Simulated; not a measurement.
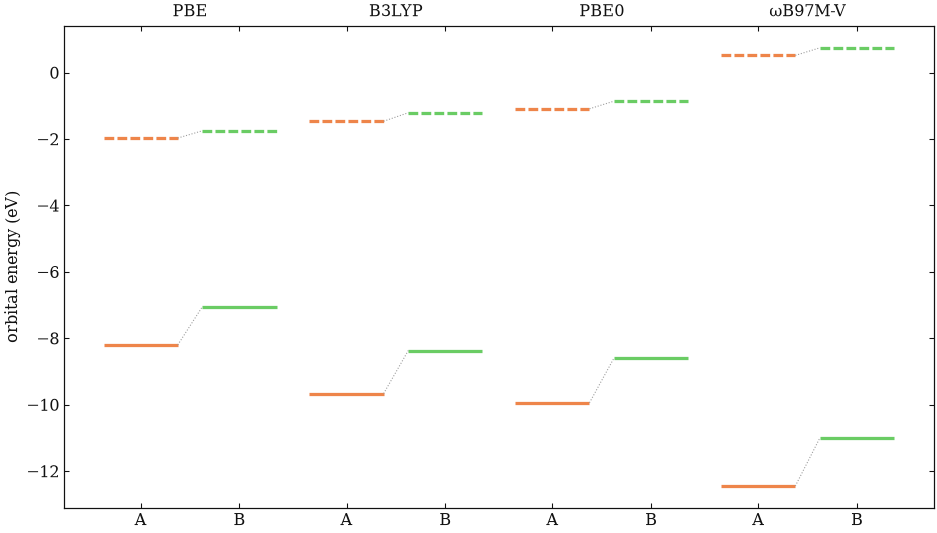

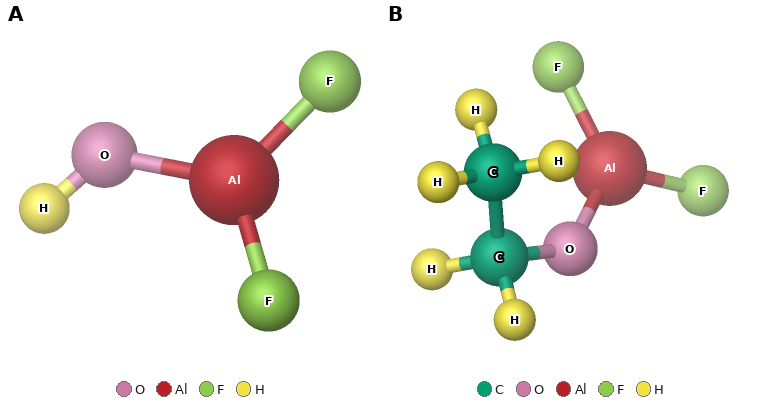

One change: A, AlHOF₂ (SMILES [OH][Al]([F])[F]), becomes B, C₂H₅AlF₂O (SMILES CC[O][Al]([F])[F]). H on O is replaced by C₂H₅. HOMO (solid) and LUMO (dashed) computed in def2-TZVPP at PBE0-D4/def2-TZVP geometries, both minima by their frequencies, gas phase. Empty levels above zero depend strongly on the basis.

Q: What does the change do to HOMO and LUMO?

A: PBE: the HOMO rises by 1.15 eV, the LUMO rises by 0.22 eV, and the separation goes from 6.23 to 5.30 eV. B3LYP: the HOMO rises by 1.30 eV, the LUMO rises by 0.26 eV, and the separation goes from 8.20 to 7.16 eV. PBE0: the HOMO rises by 1.36 eV, the LUMO rises by 0.23 eV, and the separation goes from 8.85 to 7.73 eV. ωB97M-V: the HOMO rises by 1.46 eV, the LUMO rises by 0.23 eV, and the separation goes from 12.97 to 11.74 eV.

Q: Do the functionals agree on the effect?

A: They agree on the direction for both levels; the HOMO shift lies between 1.15 and 1.46 eV and the LUMO shift between 0.22 and 0.26 eV, while the separations themselves differ by up to 6.7 eV between functionals.

Known limits of this run: one conformer of each flexible molecule.
